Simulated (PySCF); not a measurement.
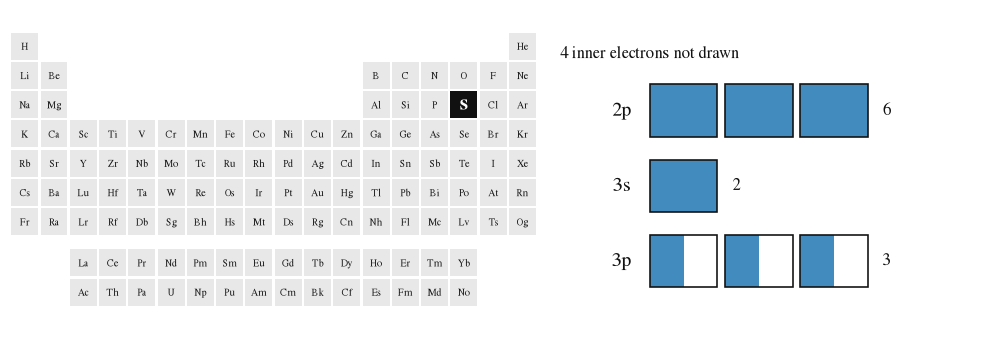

Left, the place of sulfur in the periodic table; right, the outer shells of the nominal configuration: a box for each of the 2l + 1 orbitals, shaded by the share of the shell that is filled, with the electron count at the right.

# Atomic calculation for S⁺

S⁺, configuration 1s2 2s2 2p6 3s2 3p3, multiplicity 4. Computed at this level: unrestricted M06-L, cc-pVTZ-DK, spin-free X2C-1e, Gaussian nucleus (PySCF).

**Input**
```python
from pyscf import gto, scf, dft, mp, cc
import basis_set_exchange as bse
mol = gto.M(atom="S 0 0 0", charge=1, spin=3, symmetry="D2h",
            basis=gto.basis.parse(bse.get_basis("cc-pVTZ-DK", elements=["S"], fmt="nwchem", header=False)),
            nucmod="G")
mf = dft.UKS(mol, xc="M06L").sfx2c1e()
mf.irrep_nelec = {'Ag': (3, 3), 'B1u': (2, 1), 'B2u': (2, 1), 'B3u': (2, 1)}
mf.kernel()
```

The script is an equivalent of what the driver set up; the driver computed the properties (radii, ⟨L²⟩, response) afterwards. It also set what the script leaves out: max_cycle = 50, level_shift = 0.1, guess = atom. It held the occupations shell by shell, which the script's counts by irreducible representation don't always enforce.

Hardware: 1 thread of Intel Xeon, 54 GiB of memory available, shared host.

The run was one of a batch that the task file lists, launched with:
```bash
OMP_NUM_THREADS=1 python <driver script> TASK.json OUT
```

**Output (extracts)**
```
damping factor = 0
level_shift factor = 0.1
DIIS = <class 'pyscf.scf.diis.CDIIS'>
diis_start_cycle = 1
diis_space = 10
diis_damp = 0
SCF conv_tol = 1e-09
SCF conv_tol_grad = None
number electrons alpha = 9  beta = 6
irrep_nelec {'Ag': (3, 3), 'B1g': (0, 0), 'B2g': (0, 0), 'B3g': (0, 0), 'Au': (0, 0), 'B1u': (2, 1), 'B2u': (2, 1), 'B3u': (2, 1)}
XC functionals = M06L
    Y. Zhao and D. G. Truhlar.,  J. Chem. Phys. 125, 194101 (2006)
    Y. Zhao and D. G. Truhlar.,  J. Chem. Phys. 125, 194101 (2006)
    Y. Zhao and D. G. Truhlar.,  Theor. Chem. Acc. 120, 215 (2008)
alpha HOMO (B2u) = -0.260209878953468  LUMO (B1u) = 0.377315822944098

WARN: HOMO -0.260209878953468 >= LUMO -0.260209878958292

cycle= 1 E= -398.774633231044  delta_E= 0.355  |g|= 0.211  |ddm|= 1.27
alpha HOMO (B2u) = -0.736607075940059  LUMO (B1g) = -0.0127374464429004
  HOMO = -0.73660707594  LUMO = -0.49813233274  gap/eV = 6.48923
cycle= 2 E= -398.814053341262  delta_E= -0.0394  |g|= 0.0819  |ddm|=    1
alpha HOMO (B2u) = -0.677147190146179  LUMO (B1g) = 0.0329851515782937
  HOMO = -0.677147190146  LUMO = -0.434024882646  gap/eV = 6.61569
cycle= 3 E= -398.816273767412  delta_E= -0.00222  |g|= 0.0111  |ddm|= 0.257
alpha HOMO (B2u) = -0.668039937159292  LUMO (B1g) = 0.0405211765008913
  HOMO = -0.668039937159  LUMO = -0.423211965146  gap/eV = 6.66211
cycle= 4 E= -398.816348181642  delta_E= -7.44e-05  |g|= 0.00153  |ddm|= 0.0689
alpha HOMO (B2u) = -0.667901871115506  LUMO (B1g) = 0.0406780207473664
  HOMO = -0.667901871116  LUMO = -0.42270680392  gap/eV = 6.67210
cycle= 5 E= -398.816349992306  delta_E= -1.81e-06  |g|= 0.000211  |ddm|= 0.0105
alpha HOMO (B2u) = -0.668005414650977  LUMO (B1g) = 0.0406336325550255
  HOMO = -0.668005414651  LUMO = -0.42277675575  gap/eV = 6.67301
cycle= 6 E= -398.816350020033  delta_E= -2.77e-08  |g|= 2.07e-05  |ddm|= 0.000673
alpha HOMO (B2u) = -0.66800421933768  LUMO (B1g) = 0.0406376161317123
  HOMO = -0.668004219338  LUMO = -0.422772521169  gap/eV = 6.67309
cycle= 7 E= -398.816350020414  delta_E= -3.81e-10  |g|= 1.99e-06  |ddm|= 8.58e-05
converged SCF energy = -398.816350020414  <S^2> = 3.7524682  2S+1 = 4.0012339
```

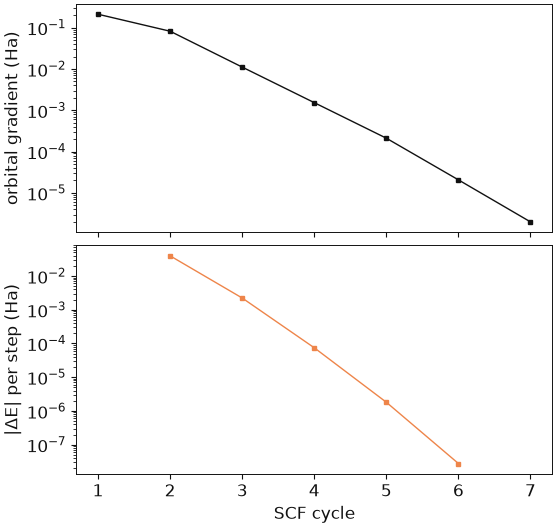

Convergence: orbital gradient and change of the energy from step to step (the smallest changes aren't drawn) against the SCF cycle. The residual falls at every step. It goes from 0.21 to 2.0×10⁻⁶ in 7 steps.

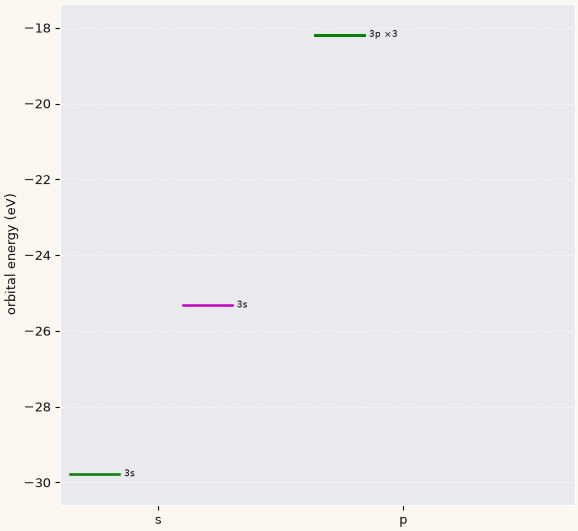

Orbital energies of the mean field, from the top down to −29.8 eV, by angular momentum, α spin at the left of each column and β at the right; ×n counts the orbitals under one label. The highest filled orbital is 3p α at −18.2 eV, the lowest empty one p β at −11.5 eV.

**Key numbers**

| quantity | value |
| --- | --- |
| outcome | converged |
| total energy | −398.816350 hartree |
| ⟨S²⟩ | 3.752 |
| SCF iterations | 7 |

**Remarks**

Limits: level shift left on, which raises the virtual orbital energies.

Timing: the PySCF run behind this needed 0.25 s of wall time on one thread of Intel Xeon 6975P-C. The machine was shared with other jobs, which can slow a run. Work shared with other runs, such as the integrals, isn't counted.
